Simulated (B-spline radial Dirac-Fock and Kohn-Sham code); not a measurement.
Md³⁺, configuration [Rn] 5f10 7s2, which is not the ground configuration. Method: the spherical Dirac–Fock density (average of configuration), S by Waller and Hartree (computed with a B-spline radial code).

What should this plot look like? The X-ray form factor f and the incoherent scattering function S against Q.

f starts at 98, the number of electrons, falls to half near Q = 9.26 Å⁻¹, and is 61.8 at Q = 6.16 Å⁻¹ and 40.0 at Q = 12.4 Å⁻¹. S rises from 0 to 25.2 at Q = 6.16 Å⁻¹ and tends to 98. The initial fall is set by Σ⟨r²⟩ = 58.9 bohr².

Here it is:

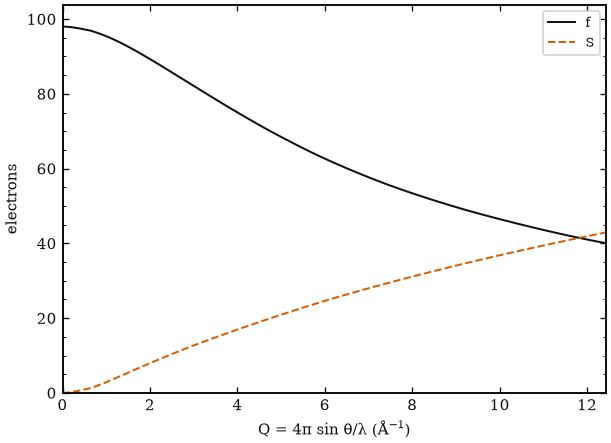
